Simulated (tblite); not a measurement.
Frequency calculation of C12H11BSi

System: C12H11BSi, SMILES [SiH3]c1ccc2c(c1)Bc1ccccc1-2.
Method: GFN2-xTB harmonic vibrations, gas phase (tblite 0.8.0).

It belongs to a series of runs on one base structure; here: H replaced by SiH3.

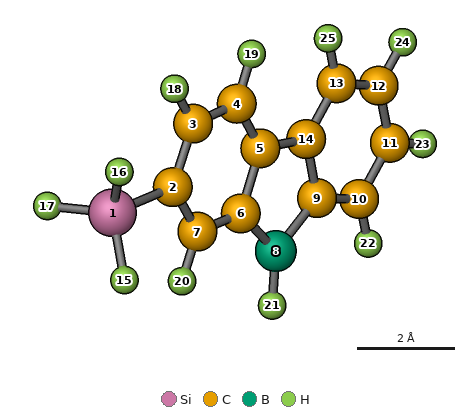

**Figure 1.** The structure as given in the input (ball-and-stick view, seen at a tilt; atoms are numbered from 1 in the order of the input). Bond lengths as drawn: B–C 1.56 Å, B–H 1.17 Å, C–C 1.38 to 1.47 Å, C–H 1.08 Å, C–Si 1.89 Å and H–Si 1.46 to 1.47 Å.

### Input file
```
{"job": {"kind": "ir", "xc": "GFN2-xTB", "basis": "xTB"}, "charge": 0, "multiplicity": 1}
Si    -4.599250    -0.440286     0.393047
C     -2.750255    -0.149889     0.166900
C     -2.268960     0.648413    -0.863739
C     -0.907212     0.854900    -1.059148
C     -0.012670     0.247237    -0.203857
C     -0.462579    -0.573390     0.858431
C     -1.823402    -0.755640     1.023267
B      0.782712    -1.101348     1.631170
C      1.975858    -0.466178     0.854792
C      3.349989    -0.530699     1.015741
C      4.189552     0.160100     0.147093
C      3.660904     0.915399    -0.883266
C      2.283541     0.997215    -1.068206
C      1.453720     0.311985    -0.206055
H     -4.870052    -0.666908     1.814192
H     -5.335003     0.734569    -0.080452
H     -5.005476    -1.617743    -0.381855
H     -2.973099     1.124221    -1.533193
H     -0.566073     1.483423    -1.870114
H     -2.184664    -1.378046     1.831227
H      0.814952    -1.800341     2.563335
H      3.773690    -1.118751     1.818067
H      5.260995     0.106703     0.277667
H      4.320961     1.448521    -1.552926
H      1.880886     1.590678    -1.876628
```

The first line tells a small driver script what to run in tblite; the rest is the geometry in Å.

Hardware: 1 CPU thread, shared host.

Run as:
```bash
OMP_NUM_THREADS=1 python <driver script> task.json out
```

### Log
```
mode    cm-1     km/mol
  1      24.4      0.13
  2      51.6      0.17
  3     100.8      0.03
  4     136.5      0.04
  5     143.4      0.01
  6     199.6      0.20
  7     235.9      0.68
  8     276.9      0.01
  9     325.4      3.87
 10     359.3      0.15
 11     390.9      0.03
 12     424.2      0.17
 13     464.6      1.47
 14     487.1      7.78
 15     515.0     21.76
 16     528.3      2.01
 17     549.8     54.88
 18     567.4     81.05
 19     598.5      0.31
 20     642.1      2.23
 21     650.5      7.59
 22     706.3     19.41
 23     720.2     74.33
 24     751.1     47.31
 25     776.1      2.54
 26     779.9    172.58
 27     787.4    183.91
 28     788.3    325.67
 29     799.3    246.77
 30     820.3      0.21
 31     860.3     48.32
 32     880.0      0.27
 33     889.1      0.83
 34     914.1      0.01
 35     917.6      0.09
 36     927.6      0.03
 37     960.4     45.07
 38    1020.3     40.59
 39    1080.6      1.46
 40    1090.8     18.52
 41    1121.9     66.67
 42    1146.6      1.34
 43    1171.7     15.25
 44    1188.7      6.96
 45    1190.6     12.47
 46    1236.3      3.49
 47    1260.3     12.40
 48    1268.9      1.77
 49    1295.9      3.30
 50    1358.8     11.12
 51    1400.3      1.78
 52    1416.4      0.14
 53    1437.2     12.11
 54    1458.2      9.69
 55    1564.0     27.99
 56    1572.7      6.10
 57    1582.0     62.16
 58    1592.0     52.49
 59    2233.6    370.74
 60    2251.2    302.76
 61    2255.9    276.51
 62    2684.6    166.53
 63    3054.5     28.78
 64    3055.4     53.71
 65    3064.4      0.94
 66    3066.7     40.23
 67    3069.0      7.96
 68    3075.5    113.56
 69    3084.2     91.14
```

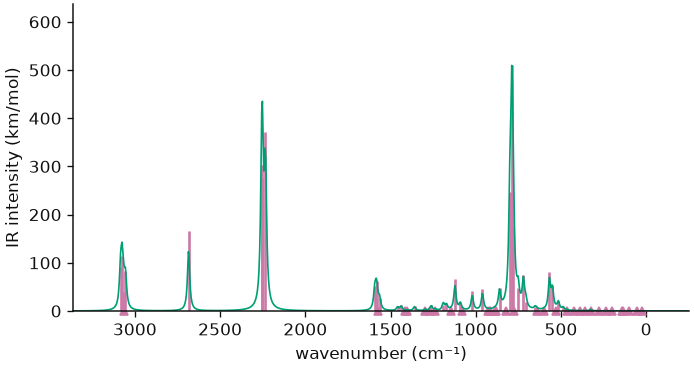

**Figure 2.** Harmonic infrared spectrum, unscaled: sticks (degenerate modes added up, dark ones marked on the axis) with a Lorentzian envelope of 16 cm⁻¹ full width, scaled to the tallest stick. 69 modes from 24 to 3084 cm⁻¹, none imaginary. The strongest line is at 788 cm⁻¹ (510 km/mol).

### Summary

```csv
quantity,value
outcome,converged
total energy,−931.5819 eV
zero-point energy,113.3640 kcal/mol
wall time,1.8 s
peak memory,0.18 GiB
```

Hardware: one thread of Arm Neoverse V1. The machine was shared with other jobs.
